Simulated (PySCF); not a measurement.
**C3H7Cl2FSi: density, localisation and related maps**

Input

```
{"job": {"kind": "nmr", "xc": "PBE0", "basis": "pcSseg-1"}, "charge": 0, "multiplicity": 1}
F      2.894471     1.631798     0.731328
C      2.159905     0.483871     0.676356
Cl     2.774861    -0.501048    -0.680120
Si     0.296442     0.883214     0.349481
C     -0.609692    -0.784678     0.522159
C     -1.962974    -0.742526    -0.157003
Cl    -2.829588     0.737635     0.324729
H      2.386144    -0.069661     1.591665
H      0.217917     1.406734    -1.011379
H     -0.090951     1.857997     1.368047
H     -0.746338    -1.018525     1.579028
H     -0.031993    -1.601070     0.086477
H     -1.861939    -0.698260    -1.240656
H     -2.596944    -1.585954     0.117746
```

Launched as:

```sh
OMP_NUM_THREADS=1 python probes_run.py task.json out
```

Geometry: GFN2-xTB.

Method: PySCF, PBE0/pcSseg-1, SCF density, gas phase, non-relativistic.

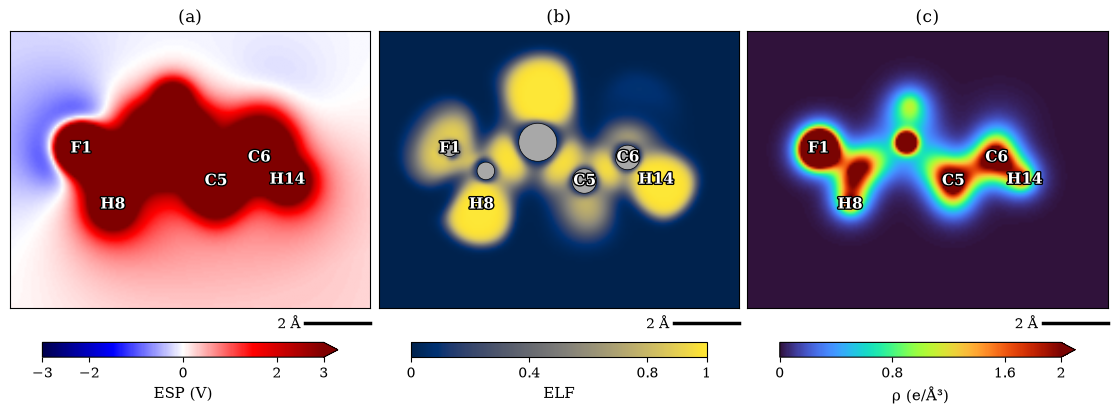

Figure 1. (a) electrostatic potential; (b) ELF; (c) electron density on the plane of atoms C5, C6 and H14. Grey discs cover the atomic cores in the ELF map.

What do the fields say about this system?

The section cuts through F, C and H sites. C–C (1.51 Å): ρ is about 1.7 e/Å³ halfway; the ELF peaks at about 0.95 between the atoms: a covalent bond. C–H (1.09 Å): the density is about 2.1 e/Å³ at the midpoint; the ELF climbs to about 1 towards the hydrogen, as it does in any bond to H: a covalent bond by its length. The ELF also peaks beside F1, away from the bonds: lone-pair regions. In this plane, outside the dense part of the molecule, the potential is most negative (−0.9 V) near F1.

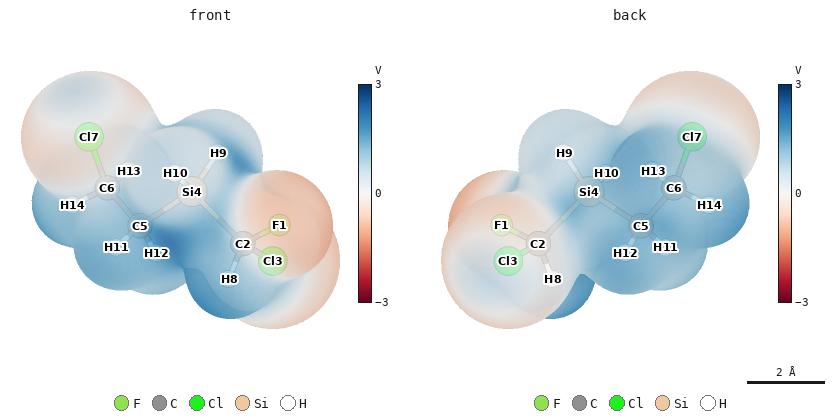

Figure 2. The electrostatic potential painted on the density surface at 0.004 e/bohr³, seen from the front and from behind; the colour scale runs from red (negative) to blue (positive).

Where is the surface potential most negative and most positive?

The most negative region (about −1.0 V, or −23 kcal/mol for a unit charge) lies over F1, the most positive (about +2.0 V, or +46 kcal/mol for a unit charge) over Si4. Cl3 shows a σ-hole: about +0.7 V, or +16 kcal/mol for a unit charge at the tip opposite its bond, against about −0.3 V on its flanks. Cl7 shows a σ-hole: about +0.7 V, or +16 kcal/mol for a unit charge at the tip opposite its bond, against about −0.2 V on its flanks.

What dipole moment does the calculation give?

Its dipole moment is 2.70 D.

Cost: the PBE0/pcSseg-1 NMR shielding run behind this (14 atoms in its input) took 55 s (wall time) on one thread of Arm Neoverse N1, with a peak memory of 0.8 GiB. The host was shared, so the time is rough.
